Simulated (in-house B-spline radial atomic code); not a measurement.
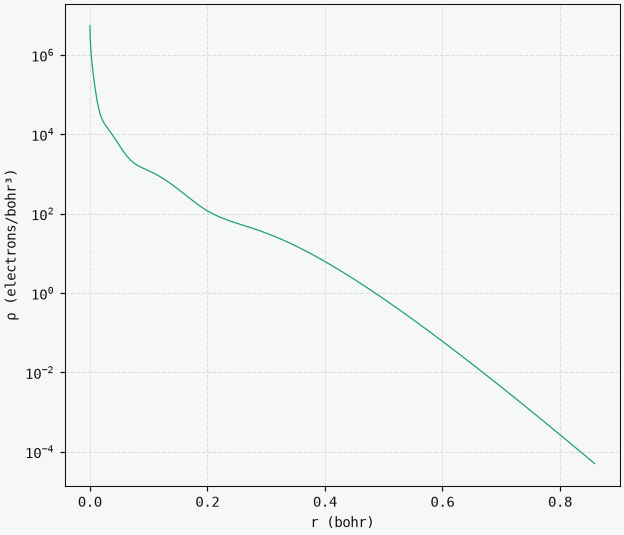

The americium ion Am⁶¹⁺; electrons: [Ne] 3s2 3p5 3d10 4s2 4p5 (3p1/2: 1, 3p3/2: 4, 4p1/2: 2, 4p3/2: 3). The calculation used an in-house B-spline radial code at this level: Dirac-Hartree-Fock, average of configuration, Fermi nucleus, basis-set limit.

The plot shows the electron density ρ(r) on a logarithmic scale.

Describe it and give its main numbers.

The density falls from 5.4×10⁶ electrons/bohr³ at the inner end (r = 0.00021 bohr) to 0.001 at r = 0.753 bohr, a common measure of the size of an atom or ion. The steps in the slope mark the shells; the radial density has its minima at 0.017 and 0.074 bohr.

The run behind this took 0.36 s (wall time) on one thread (processor not recorded).
